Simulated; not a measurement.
# Scatterers in a linear Cu chain, part 5 of 6

Aim: how strongly do single defects scatter electrons in this chain?

DFT RPBE, plane waves, PAW; relaxation of a chain's period (the session's first sound run).

So far, conductance of the junction (G₀): step 5 (transmission between the leads, 13 atoms, spin collinear, defect one Cu …) 0.953; step 8 (transmission between the leads, 13 atoms, spin none, defect one Cu replaced by …) 0.995.

**10. Relaxation of the scattering region, 17 atoms, spin none, defect CCCC set into the chain**

This step: DFT RPBE, plane waves, PAW; relaxation of a junction in a chain, ends held.

System of this step: linear Cu chain, CCCC set into the chain. The cell holds 17 atoms: 13 Cu and 4 C. Cell: a = 7.500 Å, b = 7.500 Å, c = 35.782 Å, α = 90.0°, β = 90.0°, γ = 90.0°. Regions: held atoms, 7 atoms (7 Cu); free atoms, 10 atoms (6 Cu and 4 C). Vacuum lies along a and b. The structure's axis is c.

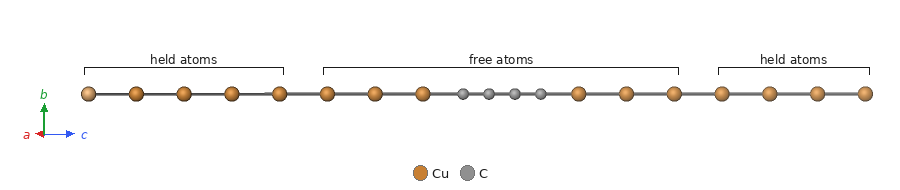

The cell of this step (copper orange, carbon grey). Some periodic images of atoms are drawn too.

10 atoms at the defect are free to relax, while 7 stay where the perfect chain has them, so that the ends still repeat as a lead.

Input file input.yaml:

```yaml
crystal:
  lattice:
    - [7.5, 0.0, 0.0]
    - [0.0, 7.5, 0.0]
    - [0.0, 0.0, 35.7819046627]
  atoms:
    - { symbol: Cu, position: [0.5, 0.5, 0.0] }
    - { symbol: Cu, position: [0.5, 0.5, 0.065514646] }
    - { symbol: Cu, position: [0.5, 0.5, 0.131029292] }
    - { symbol: Cu, position: [0.5, 0.5, 0.196543938] }
    - { symbol: Cu, position: [0.5, 0.5, 0.262058584] }
    - { symbol: Cu, position: [0.5, 0.5, 0.32757323] }
    - { symbol: Cu, position: [0.5, 0.5, 0.393087877] }
    - { symbol: Cu, position: [0.5, 0.5, 0.606912123] }
    - { symbol: Cu, position: [0.5, 0.5, 0.67242677] }
    - { symbol: Cu, position: [0.5, 0.5, 0.737941416] }
    - { symbol: Cu, position: [0.5, 0.5, 0.803456062] }
    - { symbol: Cu, position: [0.5, 0.5, 0.868970708] }
    - { symbol: Cu, position: [0.5, 0.5, 0.934485354] }
    - { symbol: C, position: [0.5, 0.5, 0.44831132] }
    - { symbol: C, position: [0.5, 0.5, 0.483804121] }
    - { symbol: C, position: [0.5, 0.5, 0.519296921] }
    - { symbol: C, position: [0.5, 0.5, 0.554789721] }
kpoints:
  mp_grid: { grid: [1, 1, 2] }
scf:
  occupations: { method: fermi_dirac, width: 0.05 }
hamiltonian:
  xc: rpbe
relax:
  constraints: [{ sites: [0, 1, 2, 3, 10, 11, 12] }]
  f_tol: 0.03
  max_steps: 40
```

The run is started by

```sh
$ dft run input.yaml --threads 4 --pin off --max-ram 8192MiB --backend cpu --events-out ev --progress --plain --runs-dir out
```

Numbers of over 12 decimals in the logs are rounded to 6 here.

What it wrote:

```text
[...]
Crystal: 17 atoms, lattice volume = 2012.732 Å³
Basis set: ecut = 420 eV, 39359 PW (Γ), exchange–correlation on 108×108×480 points (8 copies of the dense FFT grid, shifted against one another)
Bands: 158, of which v1, the nominal top of the filled ones, is band 132 counted from 1 (131 counted from 0)
Symmetry: 8 space group operations
[...]
k-points: 2
[...]
SCF iter   1: F=—  HF=-87177.050732 eV  |F-HF|=—  |Δ(HF+E_count)|=         —  Δρ=8.32e-3  dr2=1.17e1  ethr=1.77e-3  ⟨swp⟩=7.0  Hψ=1328  notcnv=0  defer=3
[...]
SCF iter  19: F=-87176.531289 eV  HF=-87176.531294 eV  |F-HF|=5.05e-6  |Δ(HF+E_count)|=   1.21e-6  Δρ=1.47e-5  dr2=5.90e-6  ethr=8.56e-9  ⟨swp⟩=3.0  Hψ=748  notcnv=0
smearing: bands 130 to 131 share 2.845 electrons (they would hold 3.000 with every lower band full and every higher one empty; bands counted from 0; each is filled to between 0.7008 and 0.7216 of a full level; at each k-point the levels lie within 1.5e-11 eV, against a smearing width of 0.0500 eV). The entropy term TS of this state is 0.2575 eV
SCF 1 converged in 19 iterations: F = -87176.531289 eV  dr2 = 5.90e-6
[...]
relax step   1: F+E_penalty+E_count = -87176.53128861 eV  Δ(F+E_penalty+E_count) = +0.000e0 eV  max|allowed force component| = 4.796e0 eV/Å  Δτ_max = 0.0000 Å  (19 SCF iters, dr2 threshold 2.25e-5 eV, accepted)
[...]
SCF iter  13: F=-87176.780812 eV  HF=-87176.780864 eV  |F-HF|=5.26e-5  |Δ(HF+E_count)|=   9.03e-6  Δρ=4.30e-5  dr2=5.28e-5  ethr=3.80e-8  ⟨swp⟩=2.5  Hψ=815  notcnv=0
[...]
SCF 2 converged in 13 iterations: F = -87176.780812 eV  dr2 = 5.28e-5
relax step   2: F+E_penalty+E_count = -87176.78081179 eV  Δ(F+E_penalty+E_count) = -2.495e-1 eV  max|allowed force component| = 1.522e0 eV/Å  Δτ_max = 0.0523 Å  (13 SCF iters, dr2 threshold 1.00e-4 eV, accepted)
[...]
SCF iter  14: F=-87176.852541 eV  HF=-87176.852608 eV  |F-HF|=6.76e-5  |Δ(HF+E_count)|=   1.59e-6  Δρ=3.80e-5  dr2=6.68e-5  ethr=3.80e-8  ⟨swp⟩=2.0  Hψ=855  notcnv=0
[...]
SCF 3 converged in 14 iterations: F = -87176.852541 eV  dr2 = 6.68e-5
[...]
relax step   3: F+E_penalty+E_count = -87176.85254069 eV  Δ(F+E_penalty+E_count) = -7.173e-2 eV  max|allowed force component| = 2.527e-1 eV/Å  Δτ_max = 0.0609 Å  (14 SCF iters, dr2 threshold 1.00e-4 eV, accepted)
[...]
relax step   4: F+E_penalty+E_count = -87176.85631733 eV  Δ(F+E_penalty+E_count) = -3.777e-3 eV  max|allowed force component| = 9.033e-3 eV/Å  Δτ_max = 0.0179 Å  (13 SCF iters, dr2 threshold 3.99e-6 eV, accepted)
[...]
SCF iter   8: F=-87176.856320 eV  HF=-87176.856320 eV  |F-HF|=1.29e-7  |Δ(HF+E_count)|=   8.63e-9  Δρ=9.76e-7  dr2=3.81e-8  ethr=3.80e-11  ⟨swp⟩=4.0  Hψ=892  notcnv=0
[...]
SCF 5 converged in 8 iterations: F = -87176.856320 eV  dr2 = 3.81e-8
relax step   5: F+E_penalty+E_count = -87176.85632022 eV  Δ(F+E_penalty+E_count) = -2.889e-6 eV  max|allowed force component| = 8.656e-3 eV/Å  Δτ_max = 0.0000 Å  (8 SCF iters, accepted)
SCF converged after 8 iterations
Free energy (F): -87176.856320 eV
[...]
Internal energy: -87176.609203 eV  (E = F + TS)
E sigma→0 (E₀):  -87176.732761 eV
Entropy (-TS):   -0.247118 eV (-14.536 meV/atom)
Fermi energy:    -3.445289 eV
[...]
--- Forces (eV/Å), atoms counted from 1 ---
  atom   1  Cu     0.00000000     0.00000000    -0.00003161
  atom   2  Cu    -0.00000000     0.00000000     0.00906368
  atom   3  Cu    -0.00000000     0.00000000    -0.01953768
  atom   4  Cu    -0.00000000     0.00000000     0.06694441
  atom   5  Cu     0.00000000     0.00000000     0.00070096
  atom   6  Cu     0.00000000     0.00000000    -0.00466623
  atom   7  Cu    -0.00000000     0.00000000    -0.00006804
  atom   8  Cu     0.00000000     0.00000000     0.00106011
  atom   9  Cu    -0.00000000     0.00000000     0.00331673
  atom  10  Cu     0.00000000     0.00000000    -0.00198269
  atom  11  Cu    -0.00000000     0.00000000    -0.06816578
  atom  12  Cu    -0.00000000     0.00000000     0.01941276
  atom  13  Cu     0.00000000     0.00000000    -0.00899925
  atom  14  C     -0.00000000     0.00000000     0.00632286
  atom  15  C     -0.00000000     0.00000000    -0.00178765
  atom  16  C      0.00000000     0.00000000     0.00715619
  atom  17  C      0.00000000     0.00000000    -0.00865604
  max |Σ_I F_I| component: 8.27e-5 eV/Å
--- Relaxed structure (5 steps of the walk, 5 accepted, 0 SCFs on fresh bases) ---
  F+E_penalty+E_count = -87176.85632022 eV   max|allowed force component| = 8.656e-3 eV/Å
  atoms:
    - { symbol: Cu, position: [0.5, 0.5, 0.0] }
    - { symbol: Cu, position: [0.5, 0.5, 0.065515] }
    - { symbol: Cu, position: [0.5, 0.5, 0.131029] }
    - { symbol: Cu, position: [0.5, 0.5, 0.196544] }
    - { symbol: Cu, position: [0.5, 0.5, 0.262338] }
    - { symbol: Cu, position: [0.5, 0.5, 0.328310] }
    - { symbol: Cu, position: [0.5, 0.5, 0.395303] }
    - { symbol: Cu, position: [0.5, 0.5, 0.604643] }
    - { symbol: Cu, position: [0.5, 0.5, 0.671665] }
    - { symbol: Cu, position: [0.5, 0.5, 0.737654] }
    - { symbol: Cu, position: [0.5, 0.5, 0.803456] }
    - { symbol: Cu, position: [0.5, 0.5, 0.868971] }
    - { symbol: Cu, position: [0.5, 0.5, 0.934485] }
    - { symbol: C, position: [0.5, 0.5, 0.446078] }
    - { symbol: C, position: [0.5, 0.5, 0.481238] }
    - { symbol: C, position: [0.5, 0.5, 0.518702] }
    - { symbol: C, position: [0.5, 0.5, 0.553864] }
```

Run time: 2.2 min. Hardware: 4 threads of Arm Neoverse N1, shared host; peak memory 3 GiB.

Relaxation path:

| step | energy less that of the first step (eV) | largest force component (eV/Å) |
| --- | --- | --- |
| 1 | 0.0000 | 4.7956 |
| 2 | -0.2495 | 1.5218 |
| 3 | -0.3213 | 0.2527 |
| 4 | -0.3250 | 0.0090 |
| 5 | -0.3250 | 0.0087 |

Forces are held to the 8 operations that the run works with; a distortion that breaks them can't arise in this run.

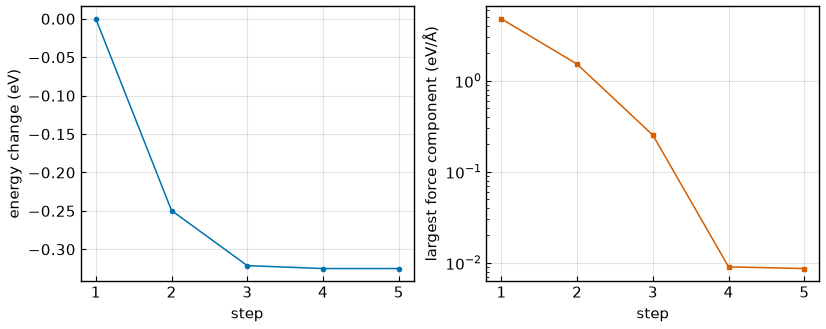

Energy and largest force along the relaxation.

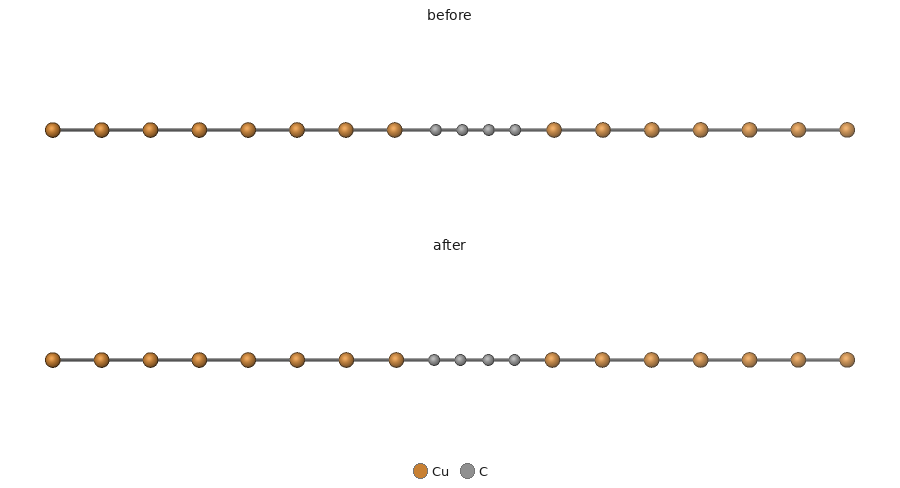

Before and after, at one scale.

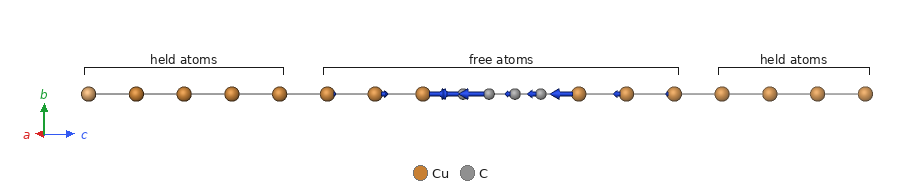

Displacements in the relaxation, exaggerated; the longest in the cell stands for 0.09 Å. Some periodic images of atoms are drawn too.

The atoms that moved most (Å):

| atom | dx | dy | dz | length |
| --- | --- | --- | --- | --- |
| C15 | 0.000 | 0.000 | -0.092 | 0.092 |
| Cu8 | 0.000 | 0.000 | -0.081 | 0.081 |
| C14 | 0.000 | 0.000 | -0.080 | 0.080 |
| Cu7 | 0.000 | 0.000 | 0.079 | 0.079 |
| C17 | 0.000 | 0.000 | -0.033 | 0.033 |
| Cu9 | 0.000 | 0.000 | -0.027 | 0.027 |
| Cu6 | 0.000 | 0.000 | 0.026 | 0.026 |
| C16 | 0.000 | 0.000 | -0.021 | 0.021 |

The relaxed structure:

```cif
data_structure
_symmetry_space_group_name_H-M 'P 1'
_symmetry_Int_Tables_number 1
_cell_length_a 7.5000
_cell_length_b 7.5000
_cell_length_c 35.7819
_cell_angle_alpha 90.000
_cell_angle_beta 90.000
_cell_angle_gamma 90.000
_cell_volume 2012.73
loop_
_atom_site_label
_atom_site_type_symbol
_atom_site_fract_x
_atom_site_fract_y
_atom_site_fract_z
_atom_site_occupancy
Cu1 Cu 0.50000 0.50000 0.00000 1
Cu2 Cu 0.50000 0.50000 0.06551 1
Cu3 Cu 0.50000 0.50000 0.13103 1
Cu4 Cu 0.50000 0.50000 0.19654 1
Cu5 Cu 0.50000 0.50000 0.26234 1
Cu6 Cu 0.50000 0.50000 0.32831 1
Cu7 Cu 0.50000 0.50000 0.39530 1
Cu8 Cu 0.50000 0.50000 0.60464 1
Cu9 Cu 0.50000 0.50000 0.67167 1
Cu10 Cu 0.50000 0.50000 0.73765 1
Cu11 Cu 0.50000 0.50000 0.80346 1
Cu12 Cu 0.50000 0.50000 0.86897 1
Cu13 Cu 0.50000 0.50000 0.93449 1
C14 C 0.50000 0.50000 0.44608 1
C15 C 0.50000 0.50000 0.48124 1
C16 C 0.50000 0.50000 0.51870 1
C17 C 0.50000 0.50000 0.55386 1
```

This step gave:

```
energy at zero smearing : -87176.7328 eV
```

The largest force component on a free atom ends at 0.009 eV/Å, under the limit of 0.03. The first C ends nearest to C at 1.26 Å and Cu at 1.82 Å.

**11. Transmission between the leads, 17 atoms, spin none, defect CCCC set into the chain**

This step: DFT RPBE, plane waves, PAW; transmission of a junction in a chain.

The transmission is computed for this geometry in the same way.

Input file input.yaml:

```yaml
crystal:
  lattice:
    - [7.5, 0.0, 0.0]
    - [0.0, 7.5, 0.0]
    - [0.0, 0.0, 35.7819046627]
  atoms:
    - { symbol: Cu, position: [0.5, 0.5, 0.0] }
    - { symbol: Cu, position: [0.5, 0.5, 0.065514646] }
    - { symbol: Cu, position: [0.5, 0.5, 0.131029292] }
    - { symbol: Cu, position: [0.5, 0.5, 0.196543938] }
    - { symbol: Cu, position: [0.5, 0.5, 0.2623383605] }
    - { symbol: Cu, position: [0.5, 0.5, 0.3283104176] }
    - { symbol: Cu, position: [0.5, 0.5, 0.3953028781] }
    - { symbol: Cu, position: [0.5, 0.5, 0.6046431478] }
    - { symbol: Cu, position: [0.5, 0.5, 0.6716651927] }
    - { symbol: Cu, position: [0.5, 0.5, 0.7376535326] }
    - { symbol: Cu, position: [0.5, 0.5, 0.803456062] }
    - { symbol: Cu, position: [0.5, 0.5, 0.868970708] }
    - { symbol: Cu, position: [0.5, 0.5, 0.934485354] }
    - { symbol: C, position: [0.5, 0.5, 0.4460775339] }
    - { symbol: C, position: [0.5, 0.5, 0.4812381957] }
    - { symbol: C, position: [0.5, 0.5, 0.518702109] }
    - { symbol: C, position: [0.5, 0.5, 0.553864393] }
kpoints:
  mp_grid: { grid: [1, 1, 4] }
scf:
  occupations: { method: fermi_dirac, width: 0.05 }
hamiltonian:
  xc: rpbe
output:
  transmission:
    e_range: [-2, 2]
    de: 0.035
    kmesh: [1, 1]
    reduced_basis: true
    leads: [[12, 0]]
  dos: { projected: true, e_range: [-4, 3] }
  write_potential: true
  write_density: true
  volumetric_format: npy
```

What it wrote:

```text
[...]
Crystal: 17 atoms, lattice volume = 2012.732 Å³
Basis set: ecut = 420 eV, 39359 PW (Γ)
Bands: 158, of which v1, the nominal top of the filled ones, is band 132 counted from 1 (131 counted from 0)
Symmetry: 8 space group operations
[...]
k-points: 3 of 4 (time reversal used)
[...]
SCF iter   1: F=—  HF=-87177.468851 eV  |F-HF|=—  |Δ(HF+E_count)|=         —  Δρ=7.85e-3  dr2=1.14e1  ethr=1.77e-3  ⟨swp⟩=7.0  Hψ=2000  notcnv=0  defer=4
[...]
SCF iter  25: F=-87176.856603 eV  HF=-87176.856603 eV  |F-HF|=6.75e-8  |Δ(HF+E_count)|=   1.51e-8  Δρ=1.18e-6  dr2=5.63e-8  ethr=3.80e-11  ⟨swp⟩=10.7  Hψ=1624  notcnv=0
[...]
SCF 1 converged in 25 iterations: F = -87176.856603 eV  dr2 = 5.63e-8
[...]
transmission: 45 of 270 steps passed
transmission: 90 of 270 steps passed
[...]
transmission: 270 of 270 steps passed
[...]
SCF converged after 25 iterations
Free energy (F): -87176.856603 eV
[...]
Internal energy: -87176.609499 eV  (E = F + TS)
E sigma→0 (E₀):  -87176.733051 eV
Entropy (-TS):   -0.247104 eV (-14.536 meV/atom)
Fermi energy:    -3.445305 eV
[...]
--- Band table (eV) ---
  k-point 0: bands = [... 128 lower, -3.5920, -3.5920, -3.4941, -3.4941, -3.3752, -2.8757, -2.1890, -1.4259, ... 22 higher]
  k-point 1: bands = [... 128 lower, -3.5812, -3.5812, -3.4966, -3.4966, -3.3804, -2.8704, -2.1945, -1.4206, ... 22 higher]
  k-point 2: bands = [... 128 lower, -3.5719, -3.5719, -3.4995, -3.4995, -3.3856, -2.8651, -2.2000, -1.4153, ... 22 higher]
--- Transmission ---
  basis      : 497 plane waves across, 45 finite elements along
  points     : 1, standing for a mesh of 1 x 1
[...]
filled         : 89.0 meV over the level at which it is neutral
    channels       : 1.000000e0 a spin
[...]
junction   : crystal 0 to crystal 0, 0.47 to 33.91 Å
    transmission   : 2.227432e-3 a spin
[...]
conductance    : 9.7921e11 S/m² at 300 K (2.5214e12 on every other energy)
[...]
resistance     : 1.0141e0 Ω µm² beyond half of each lead's own
```

The job ended after 2.9 min (4 threads; peak memory 3.5 GiB; 11 min of CPU time).

Numbers from this step:

```yaml
energy_at_zero_smearing: -87176.7331 eV
transmission_at_the_energy_nearest_the_fermi_level_one_spin: 0.002227
step_of_the_lead_s_hamiltonian: 51 meV
conductance_of_the_junction: 0.007109 G₀
```

The transmission, one spin by energy, zero at the Fermi level:

| energy (eV) | transmission, one spin |
| --- | --- |
| -2.0000 | 0.00118 |
| -1.7550 | 0.00119 |
| -1.5100 | 0.734 |
| -1.3350 | 0.937 |
| -1.2650 | 0.767 |
| -0.9850 | 0.256 |
| -0.7400 | 0.915 |
| -0.4950 | 0.294 |
| -0.2500 | 0.174 |
| -0.1450 | 0.972 |
| -0.0050 | 0.00223 |
| 0.2400 | 0.00113 |
| 0.4850 | 8.0e-4 |
| 0.7650 | 6.7e-4 |
| 1.0100 | 6.0e-4 |
| 1.2550 | 5.5e-4 |
| 1.5000 | 5.1e-4 |
| 1.7450 | 4.7e-4 |

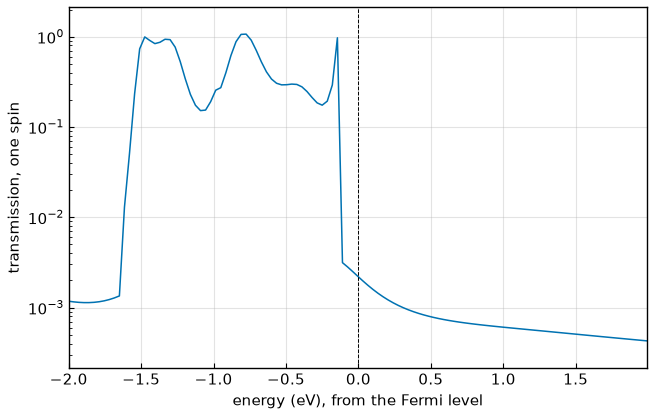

Transmission, one spin, plotted against energy.

Open channels of the lead, one spin against energy, zero at the Fermi level:

| energy (eV) | open channels of the lead, one spin |
| --- | --- |
| -2.000 | 1 |
| -1.510 | 3 |
| -0.985 | 4 |
| -0.495 | 4 |
| -0.005 | 1 |
| 0.485 | 1 |
| 1.010 | 1 |
| 1.500 | 1 |

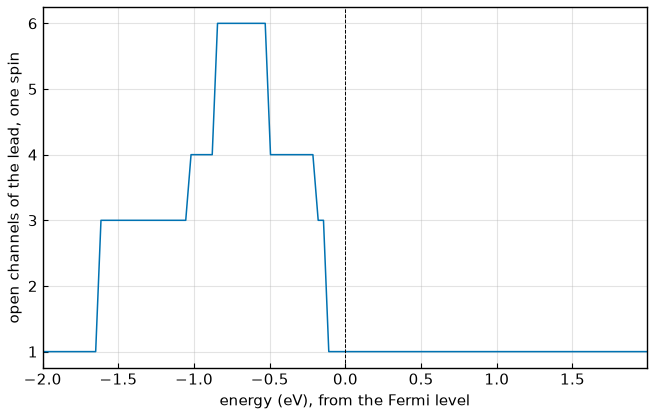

Open channels of the lead, one spin, plotted against energy.

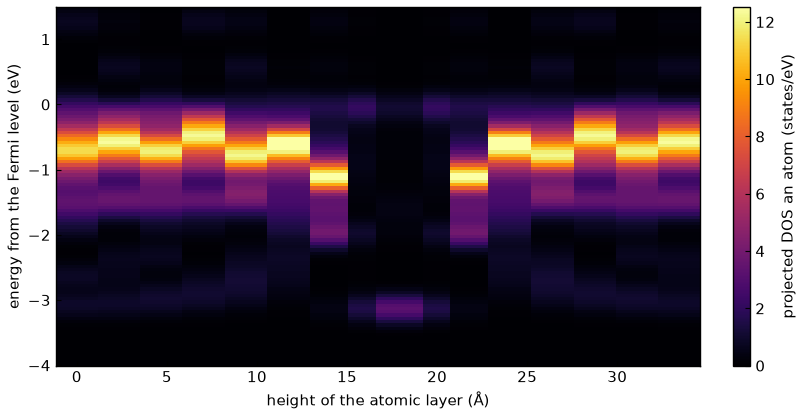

Projected DOS an atom over height of the atomic layer and energy from the Fermi level.  broadened by a Gaussian of 0.15 eV, since few k-points sample the long cell.

The conductance is 0.00711 G₀, with 1 channel a spin open in the lead; the transmission at the nearest energy alone would give 0.00223 G₀, so T(E) varies within the thermal window. The lead's Hamiltonian steps by 51.0 meV, which the program calls too much for a lead. The largest term of the program's error estimate is over 1000 %.

(Part 5 of 6 ends here.)

[Logs are printed without paths, hosts, clocks, repeated set-up lines and the standing remarks that a program may print on its own settings, such as how far it seeks lower states.]

[Hosts, paths, dates, database ids (printed as entryN), source tags and the programs' standing remarks are cut or masked in the printed files.]
